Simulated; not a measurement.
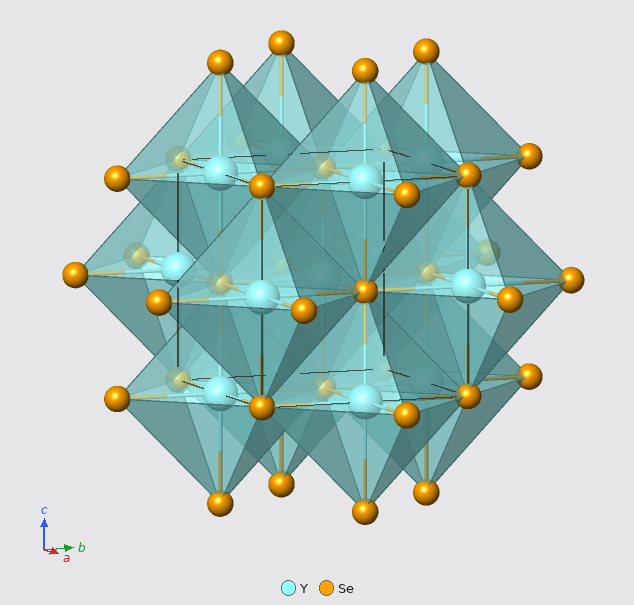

View slightly off an axis, drawn as a polyhedral model. The lines enclose the conventional unit cell; boundary atoms appear with their images. Some neighbours outside the box are added.

Edges and angles: a = 5.777 Å, b = 5.777 Å, c = 5.777 Å, α = 90.00°, β = 90.00°, γ = 90.00°.

Treated as bonds: Se–Y up to 3.64 Å (cut-off distances).

The composition is YSe.

Give the crystal system and centring.

Face-centred cubic.

Which space group does it belong to?

Fm-3m (No. 225), with Y on 4b and Se on 4a.

How many neighbours does Y have, and of what kind?

Six Se in an octahedral arrangement at about 2.9 Å.

Origin of the cell: a structure type known for this compound. The cell was then strained or its atoms displaced on purpose. The program was used for an electronic-structure calculation on it.

Timing: the PBE single point behind this (2 atoms in its input) took 1 s on 2 threads of Arm Neoverse V2, with a peak memory of 0.34 GiB. The host was shared, and the program was a development build.
